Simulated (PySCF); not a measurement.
# C2H9AsB+ (SMILES B[C@@H](C)[As@H3+]): levels of theory compared

We compute a comparison of 6 runs (HF/STO-3G, HF/3-21G, M06-2X/STO-3G, B3LYP/pcseg-1, PBE0/def2-SVP, MP2/6-311G**) of C2H9AsB+. Input form: a Python script.

The calculation is run with PySCF 2.14.0.

## 1. Starting point

C2H9AsB+ has 13 atoms, charge +1, and is taken as a singlet. SMILES: `B[C@@H](C)[As@H3+]`. The shape comes from GFN2-xTB, which is rough for such elements, and wasn't checked as a minimum.

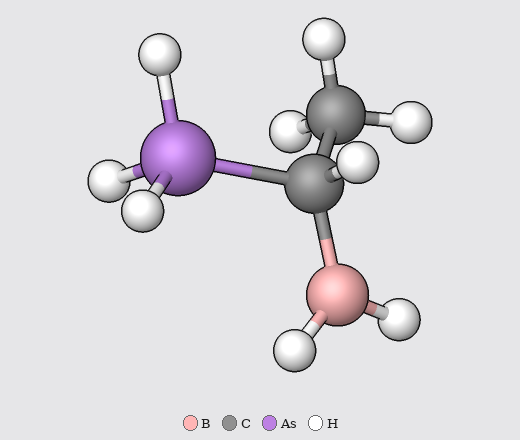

The structure, seen from a chosen angle (boron pink, carbon grey, arsenic purple, hydrogen white).

## 2. Energy and gradient at HF/STO-3G (run 1)

input.py reads:

```python
from pyscf import gto

mol = gto.M(
    atom=[
    ('B', (-0.958250, 1.426690, -0.492870)),
    ('C', (0.203600, 0.380580, -0.258060)),
    ('C', (1.007920, 0.425830, 1.043370)),
    ('As', (-0.382530, -1.511560, -0.504320)),
    ('H', (-1.825750, 1.152300, -1.231060)),
    ('H', (-0.909660, 2.465610, 0.026420)),
    ('H', (0.879860, 0.566500, -1.112840)),
    ('H', (0.372750, 0.183880, 1.899280)),
    ('H', (1.407730, 1.424770, 1.198800)),
    ('H', (1.848360, -0.277630, 1.021540)),
    ('H', (-1.094590, -1.825550, -1.751760)),
    ('H', (-1.286740, -1.945550, 0.570270)),
    ('H', (0.737300, -2.465870, -0.408770)),
],
    basis='sto-3g',
    verbose=4,
    max_memory=1860,
    charge=1,
    spin=0,
)

mf = mol.RHF()
mf.conv_tol = 1e-10
mf.kernel()
if not mf.converged:
    mf = mf.newton().run(mf.mo_coeff, mf.mo_occ)

e_tot = mf.e_tot
print('E = %.10f Eh' % e_tot)
grad = mf.nuc_grad_method().kernel()
dip = mf.dip_moment()
pop, q = mf.mulliken_pop()
```

On the command line:

```
OMP_NUM_THREADS=1 python input.py
```

Log:

```text
PySCF version 2.14.0

[... 67 lines left out ...]
converged SCF energy = -2313.5228584315
[... 13 lines left out ...]
WARN: System has nonzero charge 1; the dipole moment is origin-dependent.
[... 2 lines left out ...]
Dipole moment(X, Y, Z, Debye): -1.06824, -5.10687, -2.03779
[... 17 lines left out ...]
pop of  3 As 2s           1.99888
pop of  3 As 3s           1.99779
pop of  3 As 4s           1.41992
pop of  3 As 2px          1.99965
pop of  3 As 2py          1.99967
pop of  3 As 2pz          1.99965
pop of  3 As 3px          1.98398
pop of  3 As 3py          1.98474
pop of  3 As 3pz          1.98386
pop of  3 As 4px          0.97152
pop of  3 As 4py          1.03497
pop of  3 As 4pz          0.96447
pop of  3 As 3dxy         1.99323
pop of  3 As 3dyz         1.99813
pop of  3 As 3dz^2        1.99426
pop of  3 As 3dxz         1.99191
pop of  3 As 3dx2-y2      1.99723
pop of  4 H 1s            1.04356
pop of  5 H 1s            1.01785
pop of  6 H 1s            0.88702
pop of  7 H 1s            0.92089
pop of  8 H 1s            0.89212
pop of  9 H 1s            0.92192
pop of  10 H 1s           0.96033
pop of  11 H 1s           0.96824
pop of  12 H 1s           0.96471
 ** Mulliken atomic charges  **
charge of    0B =      0.27405
charge of    1C =     -0.20292
charge of    2C =     -0.18064
charge of    3As =      0.68616
charge of    4H =     -0.04356
charge of    5H =     -0.01785
charge of    6H =      0.11298
charge of    7H =      0.07911
charge of    8H =      0.10788
charge of    9H =      0.07808
charge of   10H =      0.03967
charge of   11H =      0.03176
charge of   12H =      0.03529
```

Run time: 3.9 s. Hardware: 1 thread of Intel Xeon at 2.70GHz, shared host; peak memory 0.12 GiB.

## 3. Energy and forces at HF/3-21G (run 2)

geometry.xyz reads:

```xyz
13

B     -0.958250     1.426690    -0.492870
C      0.203600     0.380580    -0.258060
C      1.007920     0.425830     1.043370
As    -0.382530    -1.511560    -0.504320
H     -1.825750     1.152300    -1.231060
H     -0.909660     2.465610     0.026420
H      0.879860     0.566500    -1.112840
H      0.372750     0.183880     1.899280
H      1.407730     1.424770     1.198800
H      1.848360    -0.277630     1.021540
H     -1.094590    -1.825550    -1.751760
H     -1.286740    -1.945550     0.570270
H      0.737300    -2.465870    -0.408770
```

run.py reads:

```python
import pyscf.grad
from pyscf import gto

mol = gto.Mole()
mol.atom = 'geometry.xyz'
mol.basis = '3-21g'
mol.max_memory = 1860
mol.verbose = 3
mol.charge = 1
mol.spin = 0
mol.build()

mf = mol.RHF()
mf.conv_tol = 1e-10
mf.kernel()
if not mf.converged:
    mf = mf.newton().run(mf.mo_coeff, mf.mo_occ)

e_final = mf.e_tot
print('Final energy', e_final)
grad = mf.Gradients().kernel()
dip = mf.dip_moment()
pop, q = mf.mulliken_pop()
```

On the command line:

```
OMP_NUM_THREADS=1 python run.py
```

Log:

```text
converged SCF energy = -2328.20402128261
Final energy -2328.204021282614
--------------- RHF gradients ---------------
         x                y                z
0 B     0.0012554552     0.0051600140    -0.0001162463
1 C    -0.0024533178     0.0162594717     0.0142873050
2 C    -0.0058378764     0.0031686617    -0.0136096977
3 As    -0.0033340539    -0.0073137152     0.0002640618
4 H     0.0070710562     0.0002946524     0.0043577637
5 H    -0.0021012015    -0.0086495101    -0.0043669005
6 H     0.0033349113     0.0029797036    -0.0050761559
7 H    -0.0053771101    -0.0025354111     0.0033216993
8 H     0.0014480443     0.0028012403     0.0012679566
9 H     0.0053562635    -0.0072126948    -0.0017883008
10 H     0.0012761028    -0.0023522350     0.0051272251
11 H     0.0043948431    -0.0023480244    -0.0050907360
12 H    -0.0050331167    -0.0002521533     0.0014220257
----------------------------------------------

WARN: System has nonzero charge 1; the dipole moment is origin-dependent.
Location of origin: [0. 0. 0.]

Dipole moment(X, Y, Z, Debye): -0.80745, -4.39801, -1.77984
 ** Mulliken pop  **
pop of  0 B 1s            1.98795
pop of  0 B 2s            0.43005
pop of  0 B 3s            0.54099
pop of  0 B 2px           0.40017
pop of  0 B 2py           0.51306
pop of  0 B 2pz           0.26497
pop of  0 B 3px           0.08321
pop of  0 B 3py           0.18592
pop of  0 B 3pz           0.12844
pop of  1 C 1s            1.98927
pop of  1 C 2s            0.33584
pop of  1 C 3s            1.24353
pop of  1 C 2px           0.57022
pop of  1 C 2py           0.41579
pop of  1 C 2pz           0.54891
pop of  1 C 3px           0.66259
pop of  1 C 3py           0.61216
pop of  1 C 3pz           0.58176
pop of  2 C 1s            1.98827
pop of  2 C 2s            0.35124
pop of  2 C 3s            1.13984
pop of  2 C 2px           0.53885
pop of  2 C 2py           0.56664
pop of  2 C 2pz           0.51161
pop of  2 C 3px           0.50447
pop of  2 C 3py           0.62899
pop of  2 C 3pz           0.36614
pop of  3 As 1s           1.99981
pop of  3 As 2s           1.99723
pop of  3 As 3s           1.99901
pop of  3 As 4s           0.76103
pop of  3 As 5s           0.72833
pop of  3 As 2px          1.99773
pop of  3 As 2py          1.99767
pop of  3 As 2pz          1.99773
pop of  3 As 3px          1.98598
pop of  3 As 3py          1.98628
pop of  3 As 3pz          1.98596
pop of  3 As 4px          0.63867
pop of  3 As 4py          0.63640
pop of  3 As 4pz          0.63977
pop of  3 As 5px          0.25010
pop of  3 As 5py          0.24694
pop of  3 As 5pz          0.24916
pop of  3 As 3dxy         1.99420
pop of  3 As 3dyz         1.99775
pop of  3 As 3dz^2        1.99474
pop of  3 As 3dxz         1.99523
pop of  3 As 3dx2-y2      1.99501
pop of  4 H 1s            0.46788
pop of  4 H 2s            0.53543
pop of  5 H 1s            0.46633
pop of  5 H 2s            0.50760
pop of  6 H 1s            0.43785
pop of  6 H 2s            0.24317
pop of  7 H 1s            0.46421
pop of  7 H 2s            0.29713
pop of  8 H 1s            0.45775
pop of  8 H 2s            0.25061
pop of  9 H 1s            0.46339
pop of  9 H 2s            0.29824
pop of  10 H 1s           0.42083
pop of  10 H 2s           0.56209
pop of  11 H 1s           0.42376
pop of  11 H 2s           0.55356
pop of  12 H 1s           0.42118
pop of  12 H 2s           0.56339
 ** Mulliken atomic charges  **
charge of    0B =      0.46524
charge of    1C =     -0.96008
charge of    2C =     -0.59604
charge of    3As =      0.92529
charge of    4H =     -0.00331
charge of    5H =      0.02607
charge of    6H =      0.31899
charge of    7H =      0.23865
charge of    8H =      0.29164
charge of    9H =      0.23837
charge of   10H =      0.01708
charge of   11H =      0.02268
charge of   12H =      0.01544
```

Wall time 5.7 s (1 thread of Intel Xeon at 2.70GHz, shared host); peak memory 0.14 GiB.

Runs 3 to 4 aren't shown in full; the table further down has their settings and results.

## 4. Energy and gradient at PBE0/def2-SVP (run 5)

calc.py reads:

```python
# B[C@@H](C)[As@H3+]
import pyscf.grad
from pyscf import gto, dft

mol = gto.Mole()
mol.atom = '''
B     -0.958250     1.426690    -0.492870
C      0.203600     0.380580    -0.258060
C      1.007920     0.425830     1.043370
As    -0.382530    -1.511560    -0.504320
H     -1.825750     1.152300    -1.231060
H     -0.909660     2.465610     0.026420
H      0.879860     0.566500    -1.112840
H      0.372750     0.183880     1.899280
H      1.407730     1.424770     1.198800
H      1.848360    -0.277630     1.021540
H     -1.094590    -1.825550    -1.751760
H     -1.286740    -1.945550     0.570270
H      0.737300    -2.465870    -0.408770
'''
mol.basis = 'def2-svp'
mol.verbose = 3
mol.spin = 0
mol.max_memory = 1860
mol.charge = 1
mol.build()

mf = dft.RKS(mol, xc='pbe0')
mf.grids.level = 5
mf.conv_tol = 1e-10
mf.kernel()
if not mf.converged:
    mf = mf.newton().run(mf.mo_coeff, mf.mo_occ)

e_final = mf.e_tot
print('E(%s) = %.9f' % ('PBE0', e_final))
grad = mf.Gradients().kernel()
dip = mf.dip_moment()
pop, q = mf.mulliken_pop()
```

On the command line:

```
OMP_NUM_THREADS=1 python calc.py
```

Log:

```text
converged SCF energy = -2341.26878928992
E(PBE0) = -2341.268789290
--------------- RKS gradients ---------------
         x                y                z
0 B    -0.0094422992     0.0192456791     0.0012778067
1 C     0.0022116587     0.0119392359    -0.0077480498
2 C     0.0048679276     0.0082765923     0.0053312057
[... 9 lines of this table left out ...]
12 H    -0.0092674771     0.0053436299     0.0006416264
----------------------------------------------

WARN: System has nonzero charge 1; the dipole moment is origin-dependent.
Location of origin: [0. 0. 0.]

Dipole moment(X, Y, Z, Debye): -0.72876, -4.34125, -1.65514
[... 94 lines left out ...]
pop of  7 H 2pz           0.01140
pop of  8 H 1s            0.72398
pop of  8 H 2s            0.13480
pop of  8 H 2px           0.00634
pop of  8 H 2py           0.01417
pop of  8 H 2pz           0.00460
pop of  9 H 1s            0.73617
pop of  9 H 2s            0.15865
pop of  9 H 2px           0.01147
pop of  9 H 2py           0.00865
pop of  9 H 2pz           0.00428
pop of  10 H 1s           0.69766
pop of  10 H 2s           0.16373
pop of  10 H 2px          0.00459
pop of  10 H 2py          0.00241
pop of  10 H 2pz          0.01055
pop of  11 H 1s           0.70100
pop of  11 H 2s           0.16801
pop of  11 H 2px          0.00622
pop of  11 H 2py          0.00295
pop of  11 H 2pz          0.00803
pop of  12 H 1s           0.69826
pop of  12 H 2s           0.16629
pop of  12 H 2px          0.00842
pop of  12 H 2py          0.00725
pop of  12 H 2pz          0.00146
 ** Mulliken atomic charges  **
charge of    0B =      0.14542
charge of    1C =     -0.37018
charge of    2C =     -0.06102
charge of    3As =      0.41319
charge of    4H =      0.01821
charge of    5H =      0.05710
charge of    6H =      0.15834
charge of    7H =      0.08890
charge of    8H =      0.11611
charge of    9H =      0.08078
charge of   10H =      0.12105
charge of   11H =      0.11379
charge of   12H =      0.11831
```

Run time: 59 s. Hardware: 1 thread of Intel Xeon at 2.70GHz, shared host; peak memory 1.2 GiB.

## 5. Energy and gradient at MP2/6-311G(d,p) (run 6)

calc.py reads:

```python
# B[C@@H](C)[As@H3+]
from pyscf import gto, mp

mol = gto.M(
    atom='''
B   -0.958250   1.426690  -0.492870
C    0.203600   0.380580  -0.258060
C    1.007920   0.425830   1.043370
As  -0.382530  -1.511560  -0.504320
H   -1.825750   1.152300  -1.231060
H   -0.909660   2.465610   0.026420
H    0.879860   0.566500  -1.112840
H    0.372750   0.183880   1.899280
H    1.407730   1.424770   1.198800
H    1.848360  -0.277630   1.021540
H   -1.094590  -1.825550  -1.751760
H   -1.286740  -1.945550   0.570270
H    0.737300  -2.465870  -0.408770
''',
    charge=1,
    verbose=4,
    basis='6-311g**',
    max_memory=1860,
)

myscf = mol.RHF()
myscf.conv_tol = 1e-10
myscf.kernel()
if not myscf.converged:
    myscf = myscf.newton().run(myscf.mo_coeff, myscf.mo_occ)

pt = mp.MP2(myscf, frozen=12).run()
e_final = pt.e_tot
print('E = %.10f Eh' % e_final)
grad = pt.nuc_grad_method().kernel()
myscf.analyze()
```

On the command line:

```
OMP_NUM_THREADS=1 python calc.py
```

Log:

```text
PySCF version 2.14.0

[... 91 lines left out ...]
Two-electron Energy =                 1160.104164558630828
[... 15 lines left out ...]
MO #12  energy= -6.14575276697645  occ= 2
[... 13 lines left out ...]
MO #26  energy= -0.709148793232124 occ= 2
[... 13 lines left out ...]
MO #40  energy= 0.109937078797194  occ= 0
[... 13 lines left out ...]
MO #54  energy= 0.372524110360674  occ= 0
[... 13 lines left out ...]
MO #68  energy= 0.708236325404793  occ= 0
[... 13 lines left out ...]
MO #82  energy= 1.40084719112715   occ= 0
[... 13 lines left out ...]
MO #96  energy= 1.76926836718381   occ= 0
[... 13 lines left out ...]
MO #110 energy= 2.23097464819861   occ= 0
[... 13 lines left out ...]
MO #124 energy= 2.75599289927577   occ= 0
[... 13 lines left out ...]
MO #138 energy= 4.02416317951836   occ= 0
[... 13 lines left out ...]
MO #152 energy= 908.360392314313   occ= 0
[... 133 lines left out ...]
pop of  9 H 2px           0.00106
pop of  9 H 2py           0.00033
pop of  9 H 2pz           0.00006
pop of  10 H 1s           0.95293
pop of  10 H 2s           0.01130
pop of  10 H 3s           0.00040
pop of  10 H 2px          0.00176
pop of  10 H 2py          0.00041
pop of  10 H 2pz          0.00515
pop of  11 H 1s           0.96377
pop of  11 H 2s           0.01021
pop of  11 H 3s           0.00048
pop of  11 H 2px          0.00273
pop of  11 H 2py          0.00074
pop of  11 H 2pz          0.00389
pop of  12 H 1s           0.95920
pop of  12 H 2s           0.01059
pop of  12 H 3s           0.00042
pop of  12 H 2px          0.00406
pop of  12 H 2py          0.00311
pop of  12 H 2pz          0.00006
 ** Mulliken atomic charges  **
charge of    0B =      0.13166
charge of    1C =     -0.26486
charge of    2C =     -0.27736
charge of    3As =      0.80523
charge of    4H =      0.00320
charge of    5H =      0.02893
charge of    6H =      0.15202
charge of    7H =      0.10727
charge of    8H =      0.13889
charge of    9H =      0.10622
charge of   10H =      0.02805
charge of   11H =      0.01819
charge of   12H =      0.02256

WARN: System has nonzero charge 1; the dipole moment is origin-dependent.
Location of origin: [0. 0. 0.]

Dipole moment(X, Y, Z, Debye): -0.79496, -4.26970, -1.71816
```

Run time: 95 s. Hardware: 1 thread of Intel Xeon at 2.70GHz, shared host; peak memory 2 GiB.

## 6. All runs side by side

```
run          level  integration grid  frozen core orbitals   energy (Eh)  HOMO energy (eV)  LUMO energy (eV)  HOMO–LUMO gap (eV)  wall time
  1      HF/STO-3G                 –                     –  -2313.522858            -16.36              1.52               17.88      3.9 s
  2       HF/3-21G                 –                     –  -2328.204021            -17.13             -2.21               14.92      5.7 s
  3  M06-2X/STO-3G                 5                     –  -2315.574866            -14.44             -2.57               11.86       34 s
  4  B3LYP/pcseg-1                 5                     –  -2341.813642            -13.81             -6.50                7.30       77 s
  5  PBE0/def2-SVP                 5                     –  -2341.268789            -13.96             -6.22                7.74       59 s
  6   MP2/6-311G**                 –                    12  -2340.208997            -17.16             -2.45               14.71       95 s
```

## 7. What came out

```
                                           quantity           value
                                run 6: total energy  -2340.20900 Eh
         run 6: HOMO energy (Hartree–Fock orbitals)       -17.16 eV
         run 6: LUMO energy (Hartree–Fock orbitals)        -2.45 eV
       run 6: HOMO–LUMO gap (Hartree–Fock orbitals)        14.71 eV
run 6: correlation energy (12 core orbitals frozen)      -652.0 mEh
                    run 6: largest force on an atom      0.852 eV/Å
```

Over runs 1, 2, 3, 4, 5 the HOMO–LUMO gap runs from 7.30 eV (B3LYP/pcseg-1) to 17.88 eV (HF/STO-3G). The two ends differ in method and basis. Totals of different functionals can't be ranked against each other. In runs 1, 3 the basis is minimal, so the values are rough. All runs together took 4.6 min, the longest 95 s.
